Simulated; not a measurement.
# 1T-FeBrI bilayer, AA: dipole of the cell against applied field, fitted and tested on a withheld row

System: 1T-FeBrI bilayer, AA, 2 I, 2 Fe and 2 Br in the cell. Cell as run: a = 3.827, b = 3.827, c = 27.509 Å, angles 90.0, 90.0, 120.0°, 6 atoms. From the study “1T-FeBrI bilayer (AA) in a perpendicular field”.

Method: plane-wave DFT, PBE-D3(BJ), built-in PAW; response to a field along the normal, atoms held. The program's warnings: dispersion switch in reach and xc potential rough in thin density. There is no gap over 0.03 eV, with or without the field. Spin-orbit coupling is left out, which matters for the bands of elements this heavy.

Computed values, one withheld:

```
applied field (V/Å)  dipole of the cell (e·Å)
               -0.2                   -0.1908
               -0.1                         ?
                  0                   -0.0313
                0.1                    0.0484
                0.2                    0.1282
               0.35                    0.2480
```

Q: What dipole of the cell should the row at applied field = -0.1 V/Å hold? Fit a suitable law to the other rows.

**Law.** In a weak field the induced dipole is proportional to the field, so the points should lie on a straight line whose intercept is the permanent dipole. In symbols, p = c0 + c1 F, with dipole of the cell in e·Å.

**Fit.** Least squares on 5 rows: the means are 0.09 for F and 0.0405 for the value; the sums about the means are Sxx = 0.172 and Sxy = 0.137215. So c1 = Sxy/Sxx = 0.797762 and c0 = 0.0405 − c1 × 0.09 = -0.031299.

```
applied field (V/Å)  computed       fit  computed − fit
               -0.2   -0.1908  -0.19085         0.00005
                  0   -0.0313  -0.03130         0.00000
                0.1    0.0484   0.04848        -0.00008
                0.2    0.1282   0.12825        -0.00005
               0.35    0.2480   0.24792         0.00008
```

The slope, 0.798 e Å²/V, is the response of the cell; times 14.40 eV Å it is a polarisability volume α of 11.5 Å³. Over the cell's area of 12.69 Å², 4πα/A = 11.4 Å, which in a slab model is d (1 − 1/ε).

**Prediction.** At applied field = -0.1 V/Å the law predicts -0.11108 e·Å. The computed value is -0.1111 e·Å, within one unit of its last digit of the prediction. The row lies between fitted rows, so this is an interpolation. The miss is of the size of the rounding of the printed values.

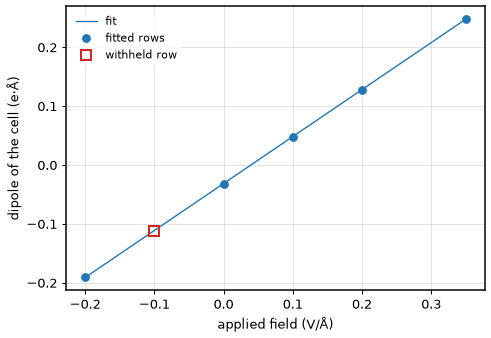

The rows, the fitted law and the withheld row.

Wall times in the study that this comes from, which may hold more runs than are used here (PBE-D3(BJ), spin-polarised, FeIBr, 6 atoms, k-mesh 18×18×1, cutoff 420 eV), all on 4 threads of Arm Neoverse V1, shared host:

| run | runs | wall time |
| --- | --- | --- |
| SCF, bands and DOS | 2 | 2.1 to 2.2 min each |
| SCF and bands | 4 | 1.9 min each |

[Logs are printed without paths, hosts, clocks, repeated set-up lines and the standing remarks that a program may print on its own settings, such as how far it seeks lower states.]

[Hosts, paths, dates, database ids (printed as entryN), source tags and the programs' standing remarks are cut or masked in the printed files.]

[Maps of the electrostatic potential energy from the program leave out the sawtooth potential of an applied field or a dipole correction, so their vacuum need not be flat; planar profiles and work functions include it.]
